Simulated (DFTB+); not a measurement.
**Energy and gradient calculation of C₅H₁₀O₅Ti**

- system: C₅H₁₀O₅Ti
- method: GFN2-xTB, R-SCC, dispersion built in (DFTB+ 25.1)

The geometry comes from this level: PBE0-D4/def2-TZVP.

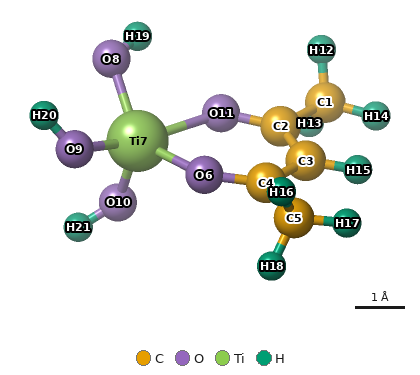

Figure 1. The input geometry (ball-and-stick view, seen at a tilt; atoms are numbered from 1 in the order of the input). Sticks mark near contacts.

### Summary

```tsv
quantity	value
outcome	converged
Mermin free energy	−37.933386 hartree
basis functions	59
largest force	1.028 eV/Å
HOMO	−10.76 eV
LUMO	−7.55 eV
dipole moment	4.40 D
hardware	1 thread of Intel Xeon (Sapphire Rapids), 32 GiB of memory available, shared host
peak memory	0.073 GiB
```

### Notes

Settings noted for this run: mixer.

### Input file (dftb_in.hsd)
```
Geometry = xyzFormat {
  <<< "mol.xyz"
}
Hamiltonian = xTB {
  Method = "GFN2-xTB"
  MaxSCCIterations = 100
  Mixer = Anderson {}
}
Analysis {
  PrintForces = Yes
}
Options {
  WriteResultsTag = Yes
}
ParserOptions {
  ParserVersion = 14
}
```

### File mol.xyz
```
21

C      0.620400    -2.575000    -1.354500
C      0.242300    -1.300000    -0.668400
C     -1.075000    -0.825300    -0.746000
C     -1.468600     0.339600    -0.109500
C     -2.883400     0.812300    -0.176200
O     -0.679300     1.079500     0.568300
Ti     1.250800     1.142800     0.936000
O      2.346600     0.212600     2.065400
O      1.044100     2.504700     2.107200
O      2.105200     1.890500    -0.468300
O      1.156200    -0.712300    -0.032700
H      0.997300    -3.282400    -0.612000
H      1.438100    -2.372800    -2.050000
H     -0.213700    -3.023200    -1.891600
H     -1.807000    -1.392300    -1.302200
H     -3.278700     0.901400     0.838400
H     -3.515400     0.143900    -0.758200
H     -2.904700     1.812400    -0.615500
H      2.629800    -0.657000     1.772100
H      1.438300     2.518500     2.981500
H      2.432100     2.792500    -0.437000
```

Run as:
```bash
dftb+ > output.log
```

### Output
```
|  DFTB+ development version (commit: a23bfb2)

Reading input file 'dftb_in.hsd'
Parser version: 14

--------------------------------------------------------------------------------

Processed input in HSD format written to 'dftb_pin.hsd'

Starting initialization...
--------------------------------------------------------------------------------
OpenMP threads:              1
Chosen random seed:          249808899
Current stacksize:           unlimited
Mode:                        Static calculation
Self consistent charges:     Yes
SCC-tolerance:                 0.100000E-04
Max. scc iterations:                    100
Shell resolved Hubbard:      Yes
Spin polarisation:           No
Nr. of up electrons:            32.000000
Nr. of down electrons:          32.000000
Periodic boundaries:         No
Electronic solver:           Relatively robust
Mixer:                       Anderson mixer
Mixing parameter:                  0.050000
Nr. of chrg. vectors to mix:              4
Max. SCC-cycles:                        100
tblite library version:      0.3.0
-> parametrization:          GFN2-xTB
-> repulsion:                Yes
-> dispersion:               Yes
-> halogen bonding:          No
-> electrostatics:           Yes
   -> isotropic:             Yes
   -> anisotropic:           Yes
   -> third-order:           Yes
Electronic temperature:              0.950045E-03 H      0.258520E-01 eV
Initial charges:             Set automatically (system chrg:   0.000E+00)
Included shells:             C:  s, p
                             O:  s, p
                            Ti:  d, s, p
                             H:  s
Extra options:
                             Mulliken analysis
                             Force calculation
Force type                   original

--------------------------------------------------------------------------------

***  Geometry step: 0

 iSCC Total electronic   Diff electronic      SCC error
    1   -0.37819791E+02    0.00000000E+00    0.17595128E+01
    2   -0.37833970E+02   -0.37819791E+02    0.17371179E+01
    3   -0.38045785E+02   -0.14178763E-01    0.68937536E+00
    4   -0.38216953E+02   -0.21181503E+00    0.42693273E+00
    5   -0.38214056E+02   -0.17116749E+00    0.38893080E+00
    6   -0.38250285E+02    0.28968358E-02    0.19826453E+00
    7   -0.38250025E+02   -0.36229094E-01    0.20161829E+00
    8   -0.38258032E+02    0.25980415E-03    0.10063673E+00
    9   -0.38258406E+02   -0.80068037E-02    0.41070285E-01
   10   -0.38258508E+02   -0.37457117E-03    0.37003729E-01
   11   -0.38258501E+02   -0.10167672E-03    0.28524930E-01
   12   -0.38258468E+02    0.70232513E-05    0.29381964E-01
   13   -0.38258388E+02    0.33329679E-04    0.84264254E-02
   14   -0.38258369E+02    0.79654002E-04    0.81827682E-02
   15   -0.38258244E+02    0.19066987E-04    0.41886311E-02
   16   -0.38258212E+02    0.12496610E-03    0.34587517E-02
   17   -0.38258114E+02    0.32472588E-04    0.28952683E-02
   18   -0.38258082E+02    0.97859638E-04    0.24049466E-02
   19   -0.38258052E+02    0.31905333E-04    0.16274052E-02
   20   -0.38258025E+02    0.30315093E-04    0.14539600E-02
   21   -0.38257977E+02    0.26376238E-04    0.13668224E-02
   22   -0.38257966E+02    0.48549180E-04    0.13431585E-02
   23   -0.38257945E+02    0.10447114E-04    0.82987945E-03
   24   -0.38257942E+02    0.21553565E-04    0.73775670E-03
   25   -0.38257934E+02    0.26370616E-05    0.77778292E-03
   26   -0.38257929E+02    0.84599650E-05    0.53076464E-03
   27   -0.38257927E+02    0.40476202E-05    0.36650901E-03
   28   -0.38257931E+02    0.20116788E-05    0.37938600E-03
   29   -0.38257934E+02   -0.30879380E-05    0.42759716E-03
   30   -0.38257936E+02   -0.38399181E-05    0.36481912E-03
   31   -0.38257940E+02   -0.18900142E-05    0.17580682E-03
   32   -0.38257942E+02   -0.39771064E-05    0.16337650E-03
   33   -0.38257951E+02   -0.16193559E-05    0.17725069E-03
   34   -0.38257952E+02   -0.87049801E-05    0.17790170E-03
   35   -0.38257955E+02   -0.16614823E-05    0.16188104E-03
   36   -0.38257957E+02   -0.25596094E-05    0.14053115E-03
   37   -0.38257959E+02   -0.19700326E-05    0.15012665E-03
   38   -0.38257961E+02   -0.21885336E-05    0.10189386E-03
   39   -0.38257962E+02   -0.20135142E-05    0.71521380E-04
   40   -0.38257962E+02   -0.13157512E-05    0.51343062E-04
   41   -0.38257962E+02   -0.43571760E-07    0.67714567E-04
   42   -0.38257962E+02    0.75717236E-06    0.56984089E-04
   43   -0.38257962E+02    0.29369964E-07    0.21012362E-04
   44   -0.38257962E+02   -0.10402321E-06    0.20939016E-04
   45   -0.38257961E+02    0.10785293E-06    0.23754939E-04
   46   -0.38257961E+02    0.36620160E-06    0.27255889E-04
   47   -0.38257960E+02    0.54703627E-06    0.26566787E-04
   48   -0.38257960E+02    0.32082210E-06    0.22894891E-04
   49   -0.38257960E+02    0.19533908E-06    0.23157478E-04
   50   -0.38257959E+02    0.58648318E-06    0.19758885E-04
   51   -0.38257959E+02    0.20145733E-06    0.11613088E-04
   52   -0.38257959E+02    0.52599614E-06    0.10416095E-04
   53   -0.38257959E+02    0.59023321E-07    0.12002628E-04
   54   -0.38257959E+02    0.49855842E-07    0.10095181E-04
   55   -0.38257959E+02    0.69080059E-07    0.62073631E-05

Total Energy:                      -37.9333858792 H        -1032.2199 eV
Extrapolated to 0K:                -37.9333858792 H        -1032.2199 eV
Total Mermin free energy:          -37.9333858792 H        -1032.2199 eV
Force related energy:              -37.9333858792 H        -1032.2199 eV

--------------------------------------------------------------------------------
--------------------------------------------------------------------------------
SCC                                    +       0.07 ( 91.2%)       0.13 ( 95.0%)
--------------------------------------------------------------------------------
Missing                                +       0.01 (  8.8%)       0.01 (  5.0%)
Total                                  =       0.08 (100.0%)       0.14 (100.0%)
--------------------------------------------------------------------------------
```

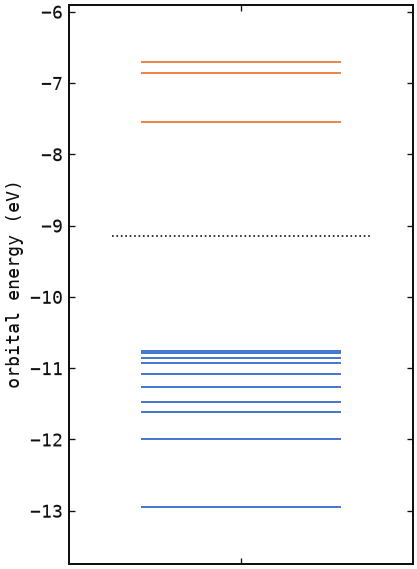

Figure 2. Orbital energies near the frontier; the dotted line parts filled from empty levels, and levels within 0.02 eV of each other stand side by side. Highest filled −10.76 eV, lowest empty −7.55 eV, 3.21 eV apart.

Run time: the DFTB+ run behind this (21 atoms in its input) took 0.18 s on one thread of Intel Xeon Platinum 8488C (Sapphire Rapids). The machine was shared, so the time is rough.
